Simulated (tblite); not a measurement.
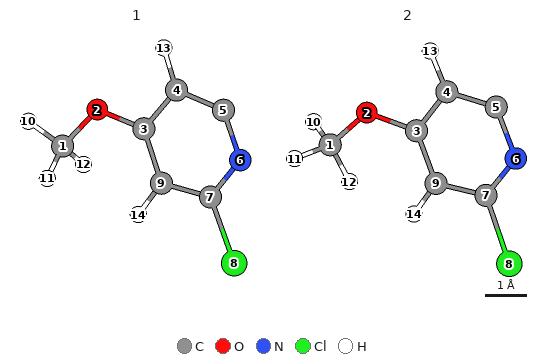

Two geometries of C6H5ClNO (multiplicity 2), drawn at one scale. One is the start of a relaxation, the other its converged end. A ball-and-stick model, seen at a tilt.

All numbers below come from tblite 0.8.0, GFN2-xTB geometry optimisation, gas phase. 

> Which one is relaxed?

Structure 1 is the relaxed one. The largest move after the best rigid fit is that of H11, 0.76 Å. By element the largest moves are H 0.76 Å, Cl 0.22 Å, C 0.13 Å, N 0.12 Å, O 0.10 Å. Some distances before and after: C5–N6 1.349 → 1.285 Å, O2–C3 1.402 → 1.345 Å, C7–Cl8 1.772 → 1.716 Å, C1–H10 1.131 → 1.088 Å. Among the angles between lasting bonds that change: C1–O2–C3 125.3° → 119.1°, O2–C1–H10 111.0° → 105.5°, C4–C5–N6 121.2° → 126.6°. Among other motions, torsion angles change about C1–O2 by about 40°. The energy falls by 0.473 eV in 47 geometry steps. The run took 0.36 s on 1 thread of Arm Neoverse V1, with other jobs on the host.
